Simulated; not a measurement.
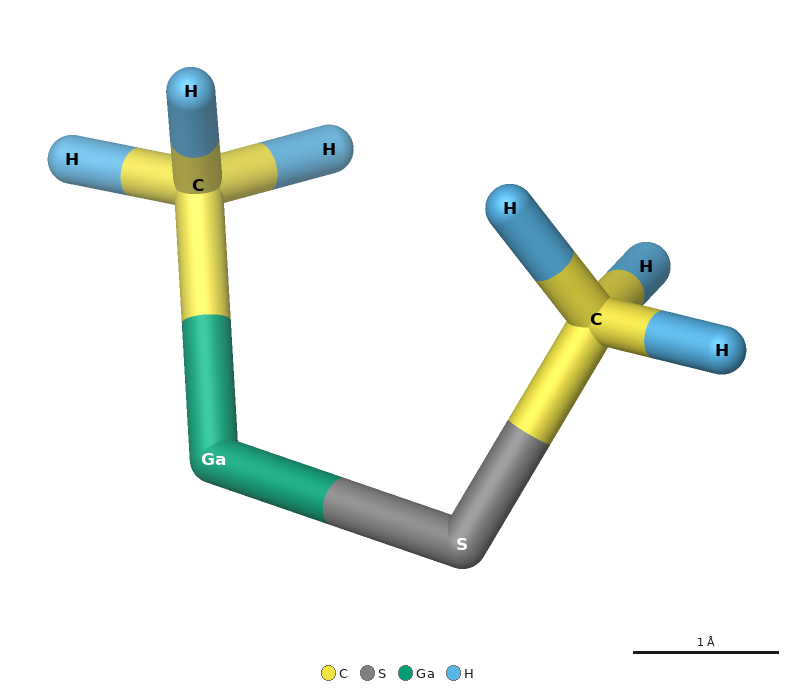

The picture shows the input geometry.

The calculation was set up as follows.

```yaml
crystal:
  periodic: [false, false, false]
  atoms:
    - {symbol: C, position_ang: [-0.589852, 1.411958, -0.833079]}
    - {symbol: S, position_ang: [0.964082, 1.873324, -0.001874]}
    - {symbol: Ga, position_ang: [1.568311, -0.025679, 0.989709]}
    - {symbol: C, position_ang: [0.387950, -1.619906, 0.759375]}
    - {symbol: H, position_ang: [-0.430193, 0.623914, -1.567804]}
    - {symbol: H, position_ang: [-1.347032, 1.097420, -0.116106]}
    - {symbol: H, position_ang: [-0.948974, 2.302224, -1.350392]}
    - {symbol: H, position_ang: [0.782658, -2.491579, 1.279139]}
    - {symbol: H, position_ang: [-0.604144, -1.381531, 1.151450]}
    - {symbol: H, position_ang: [0.300391, -1.841345, -0.307419]}
basis:
  gaussian: {orbitals: "6-31G*"}
magnetization: {spin_polarized: true, initial_magnetization: 1}
hamiltonian: {xc: {name: r2SCAN}}
correlation: {method: rpa}
md: {timestep: 0.5 fs, n_steps: 20, ensemble: nvt_langevin, temperature: 1000, initial_velocities: maxwell_boltzmann, friction: 0.01, seed: 785}
```

It was started with:

```sh
dft run in.yaml --threads 2 --pin off --events-out ev --progress --plain --max-ram 32768MiB --backend cpu
```

Result:

```
Error: forces are implemented only for Hartree–Fock and Kohn–Sham states of molecules, for MP2, coupled cluster and FCI on these and for active spaces without a correction or with SC-NEVPT2: ask for no forces
```

The input was rejected before any iteration.

The calculation behind this (10 atoms in its input) lasted 0.05 s of wall time on 2 threads of AMD EPYC 7R13. The host was shared, and the program was a development build.
